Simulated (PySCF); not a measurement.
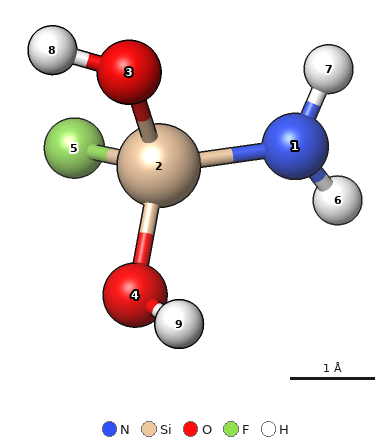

*The structure (ball-and-stick view, seen at a tilt; atoms are numbered from 1 in the order of the input).*

Bond lengths as drawn: F–Si 1.59 Å, H–N 1.01 Å, H–O 0.96 Å, N–Si 1.69 Å and O–Si 1.63 Å.

Property calculation of SiNH$_{4}$O$_{2}$F

The run: property calculation of SiNH$_{4}$O$_{2}$F. Method and program: TPSSh/def2-TZVP, RKS (PySCF 2.14.0).

The geometry comes from this level: PBE0-D4/def2-TZVP.

## Input (job.py)
```python
# N[Si](O)(O)F
import numpy
from pyscf import gto, scf, dft, lo

molecule = gto.M(
    atom='''
N   -0.604600   0.416500  -1.168500
Si   0.279400   0.083100   0.229100
O    0.807700  -1.448100   0.051700
O   -0.615900   0.372400   1.559000
F    1.555000   1.005700   0.473300
H   -1.149100   1.257000  -1.257600
H   -0.316200   0.050400  -2.059800
H    1.589200  -1.699800   0.545000
H   -1.456800  -0.083500   1.610700
''',
    basis='def2-tzvp',
    verbose=3,
    charge=0,
    max_memory=1860,
)

mf = dft.RKS(molecule)
mf.xc = 'tpssh'
mf.conv_tol = 1e-10
mf.grids.level = 0
mf.kernel()
if not mf.converged:
    mf = mf.newton().run(mf.mo_coeff, mf.mo_occ)

etot = mf.e_tot
print('E = %.10f Eh' % etot)
mf.analyze()
quad = mf.quad_moment()
occ = mf.mo_coeff[:, mf.mo_occ > 0]
iaos = lo.vec_lowdin(lo.iao.iao(molecule, occ), mf.get_ovlp())
c = iaos.T @ mf.get_ovlp() @ occ
pop_iao, q_iao = scf.hf.mulliken_pop(lo.iao.reference_mol(molecule), (c * mf.mo_occ[mf.mo_occ > 0]) @ c.T, numpy.eye(c.shape[0]), verbose=0)
print('IAO charges', numpy.round(q_iao, 4))
```

Machine: 1 thread of Arm Neoverse V1, 24 GiB of memory available, shared host.

Command:
```bash
OMP_NUM_THREADS=1 python job.py
```

## The program's output
```
converged SCF energy = -597.308547858501
E = -597.3085478585 Eh
**** MO energy ****
MO #1   energy= -66.0254538154278  occ= 2
MO #2   energy= -24.5631478665766  occ= 2
MO #3   energy= -19.0655891903494  occ= 2
MO #4   energy= -19.0640359374419  occ= 2
MO #5   energy= -14.2321435982674  occ= 2
MO #6   energy= -5.25136114448792  occ= 2
MO #7   energy= -3.6025555958132   occ= 2
MO #8   energy= -3.60120898413852  occ= 2
MO #9   energy= -3.60023079696646  occ= 2
MO #10  energy= -1.1497148514846   occ= 2
MO #11  energy= -0.997258083035017 occ= 2
MO #12  energy= -0.980956110778957 occ= 2
MO #13  energy= -0.838571312913245 occ= 2
MO #14  energy= -0.558284105572892 occ= 2
MO #15  energy= -0.519014306495285 occ= 2
MO #16  energy= -0.479076466613228 occ= 2
MO #17  energy= -0.462773185996007 occ= 2
MO #18  energy= -0.438010044099737 occ= 2
MO #19  energy= -0.407159868670943 occ= 2
MO #20  energy= -0.390820242256481 occ= 2
MO #21  energy= -0.36731339761469  occ= 2
MO #22  energy= -0.346445766513426 occ= 2
MO #23  energy= -0.327305026367703 occ= 2
MO #24  energy= -0.30570152260516  occ= 2
MO #25  energy= -0.261124698148177 occ= 2
MO #26  energy= 0.00892527782200391 occ= 0
MO #27  energy= 0.0462942895816313 occ= 0
MO #28  energy= 0.0525993657778209 occ= 0
MO #29  energy= 0.0888384251958369 occ= 0
MO #30  energy= 0.104258443834239  occ= 0
MO #31  energy= 0.126446608267006  occ= 0
MO #32  energy= 0.153990847904394  occ= 0
MO #33  energy= 0.171106647647323  occ= 0
MO #34  energy= 0.208097547001177  occ= 0
MO #35  energy= 0.224998805614097  occ= 0
MO #36  energy= 0.244630818689529  occ= 0
MO #37  energy= 0.263536163289654  occ= 0
MO #38  energy= 0.301137886395031  occ= 0
MO #39  energy= 0.302692647677297  occ= 0
MO #40  energy= 0.355679093612823  occ= 0
MO #41  energy= 0.368492215994816  occ= 0
MO #42  energy= 0.393251495316767  occ= 0
MO #43  energy= 0.415984921312627  occ= 0
MO #44  energy= 0.443079105068856  occ= 0
MO #45  energy= 0.467989932245607  occ= 0
MO #46  energy= 0.473297022256678  occ= 0
MO #47  energy= 0.482646328144567  occ= 0
MO #48  energy= 0.496608658211333  occ= 0
MO #49  energy= 0.515067406671573  occ= 0
MO #50  energy= 0.524930877282601  occ= 0
MO #51  energy= 0.531298335203043  occ= 0
MO #52  energy= 0.544109740528523  occ= 0
MO #53  energy= 0.588871935160481  occ= 0
MO #54  energy= 0.613700732668184  occ= 0
MO #55  energy= 0.652535207794417  occ= 0
MO #56  energy= 0.696984705958242  occ= 0
MO #57  energy= 0.708775521016393  occ= 0
MO #58  energy= 0.734568172117703  occ= 0
MO #59  energy= 0.761416829318241  occ= 0
MO #60  energy= 0.772542873111063  occ= 0
MO #61  energy= 0.782706119240845  occ= 0
MO #62  energy= 0.936630752600767  occ= 0
MO #63  energy= 0.944197587631569  occ= 0
MO #64  energy= 0.987653165636503  occ= 0
MO #65  energy= 1.00374198094881   occ= 0
MO #66  energy= 1.01120537583941   occ= 0
MO #67  energy= 1.04224777099128   occ= 0
MO #68  energy= 1.05701370937571   occ= 0
MO #69  energy= 1.0814488488949    occ= 0
MO #70  energy= 1.13437023287405   occ= 0
MO #71  energy= 1.18271509678995   occ= 0
MO #72  energy= 1.22011962803425   occ= 0
MO #73  energy= 1.25577764385504   occ= 0
MO #74  energy= 1.26422045548651   occ= 0
MO #75  energy= 1.30816423044217   occ= 0
MO #76  energy= 1.34398050886186   occ= 0
MO #77  energy= 1.39125070811953   occ= 0
MO #78  energy= 1.41262447695584   occ= 0
MO #79  energy= 1.50224376859961   occ= 0
MO #80  energy= 1.54344349519453   occ= 0
MO #81  energy= 1.57077300238949   occ= 0
MO #82  energy= 1.57865956479498   occ= 0
MO #83  energy= 1.63870985899687   occ= 0
MO #84  energy= 1.65262183102373   occ= 0
MO #85  energy= 1.65793077665262   occ= 0
MO #86  energy= 1.70469342575831   occ= 0
MO #87  energy= 1.70903109877995   occ= 0
MO #88  energy= 1.72569670403423   occ= 0
MO #89  energy= 1.79051620800929   occ= 0
MO #90  energy= 1.86727254125795   occ= 0
MO #91  energy= 1.90978107612703   occ= 0
MO #92  energy= 1.93099306550683   occ= 0
MO #93  energy= 1.93697157542316   occ= 0
MO #94  energy= 1.98296009808825   occ= 0
MO #95  energy= 2.01015007377604   occ= 0
MO #96  energy= 2.07925137986183   occ= 0
MO #97  energy= 2.09445927989875   occ= 0
MO #98  energy= 2.14875027402764   occ= 0
MO #99  energy= 2.19305777242416   occ= 0
MO #100 energy= 2.23033176531167   occ= 0
MO #101 energy= 2.26338930215766   occ= 0
MO #102 energy= 2.27052728898691   occ= 0
MO #103 energy= 2.33959676536496   occ= 0
MO #104 energy= 2.37374882872929   occ= 0
MO #105 energy= 2.41170602509181   occ= 0
MO #106 energy= 2.44924711954153   occ= 0
MO #107 energy= 2.48877671526382   occ= 0
MO #108 energy= 2.5276841040073    occ= 0
MO #109 energy= 2.54906296467901   occ= 0
MO #110 energy= 2.57786445443706   occ= 0
MO #111 energy= 2.61436222594406   occ= 0
MO #112 energy= 2.63231800526846   occ= 0
MO #113 energy= 2.72747019499057   occ= 0
MO #114 energy= 2.74948950931747   occ= 0
MO #115 energy= 2.78433839143689   occ= 0
MO #116 energy= 2.8148019585857    occ= 0
MO #117 energy= 2.8536329256074    occ= 0
MO #118 energy= 2.92114338309504   occ= 0
MO #119 energy= 3.00198216792481   occ= 0
MO #120 energy= 3.18789754748458   occ= 0
MO #121 energy= 3.30377404890236   occ= 0
MO #122 energy= 3.33842981483418   occ= 0
MO #123 energy= 3.35712974981282   occ= 0
MO #124 energy= 3.38474814612034   occ= 0
MO #125 energy= 3.51351957302415   occ= 0
MO #126 energy= 3.72928487629143   occ= 0
MO #127 energy= 3.8369497043343    occ= 0
MO #128 energy= 3.92055285867773   occ= 0
MO #129 energy= 4.05637710524735   occ= 0
MO #130 energy= 4.17230848454603   occ= 0
MO #131 energy= 4.22384504643956   occ= 0
MO #132 energy= 4.34241626915288   occ= 0
MO #133 energy= 4.36149605205738   occ= 0
MO #134 energy= 4.49470694007074   occ= 0
MO #135 energy= 4.68773086604897   occ= 0
MO #136 energy= 4.78180381195151   occ= 0
MO #137 energy= 4.86980407684395   occ= 0
MO #138 energy= 5.01217484232863   occ= 0
MO #139 energy= 5.06170057952124   occ= 0
MO #140 energy= 5.1602887651481    occ= 0
MO #141 energy= 5.17054898483567   occ= 0
MO #142 energy= 5.18798077759197   occ= 0
MO #143 energy= 5.20101150739593   occ= 0
MO #144 energy= 5.23639335670484   occ= 0
MO #145 energy= 5.25680102200845   occ= 0
MO #146 energy= 5.33548083632581   occ= 0
MO #147 energy= 5.34819942489285   occ= 0
MO #148 energy= 5.39927666335813   occ= 0
MO #149 energy= 5.44860358776043   occ= 0
MO #150 energy= 5.48094964521727   occ= 0
MO #151 energy= 5.51588293874092   occ= 0
MO #152 energy= 5.54703974248779   occ= 0
MO #153 energy= 5.82013953477863   occ= 0
MO #154 energy= 6.23261266964947   occ= 0
MO #155 energy= 6.23805421045747   occ= 0
MO #156 energy= 6.37956450065553   occ= 0
MO #157 energy= 6.4023392718774    occ= 0
MO #158 energy= 6.41426250937042   occ= 0
MO #159 energy= 6.50601734514203   occ= 0
MO #160 energy= 6.54705768709131   occ= 0
MO #161 energy= 6.60462432481008   occ= 0
MO #162 energy= 6.63357711029626   occ= 0
MO #163 energy= 6.64329662386026   occ= 0
MO #164 energy= 6.65134902388106   occ= 0
MO #165 energy= 6.82275479186247   occ= 0
MO #166 energy= 6.91723353627209   occ= 0
MO #167 energy= 6.9297374458973    occ= 0
MO #168 energy= 6.94593191470994   occ= 0
MO #169 energy= 6.95968457109006   occ= 0
MO #170 energy= 6.98556448096821   occ= 0
MO #171 energy= 7.04117378199616   occ= 0
MO #172 energy= 7.10547063898309   occ= 0
MO #173 energy= 7.12791160158352   occ= 0
MO #174 energy= 7.18183941907211   occ= 0
MO #175 energy= 7.32534394350741   occ= 0
MO #176 energy= 8.37317980419305   occ= 0
MO #177 energy= 8.38028333644939   occ= 0
MO #178 energy= 8.63661816396635   occ= 0
MO #179 energy= 8.65675983768425   occ= 0
MO #180 energy= 8.81668896716139   occ= 0
MO #181 energy= 12.0688372732715   occ= 0
MO #182 energy= 31.7881392738688   occ= 0
MO #183 energy= 43.5162077217209   occ= 0
MO #184 energy= 43.533075156078    occ= 0
MO #185 energy= 57.0754049907196   occ= 0
 ** Mulliken atomic charges  **
charge of    0N =     -0.76353
charge of    1Si =      1.56874
charge of    2O =     -0.75866
charge of    3O =     -0.75481
charge of    4F =     -0.51085
charge of    5H =      0.24761
charge of    6H =      0.25177
charge of    7H =      0.35990
charge of    8H =      0.35982
Dipole moment(X, Y, Z, Debye): -1.15963, -0.73890, -0.94998
Traceless quadrupole moment (Debye*A):

IAO charges [-0.8969  1.7239 -0.808  -0.8048 -0.5431  0.2826  0.2869  0.3795  0.3798]
```

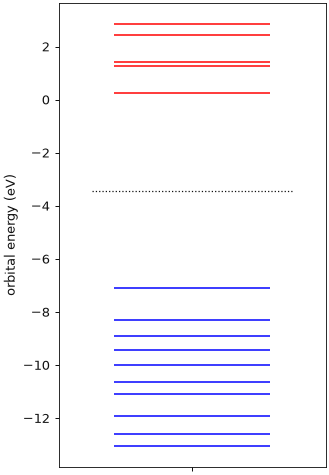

*Orbital energies near the frontier; the dotted line parts filled from empty levels, and levels within 0.02 eV of each other stand side by side.*

Highest filled −7.11 eV, lowest empty 0.24 eV, 7.35 eV apart.

## Key numbers

- outcome: converged
- total energy: −597.308548 hartree
- basis functions: 185
- HOMO: −7.11 eV
- LUMO: 0.24 eV
- dipole moment: 1.67 D
- wall time: 22 s
- peak memory: 1.3 GiB
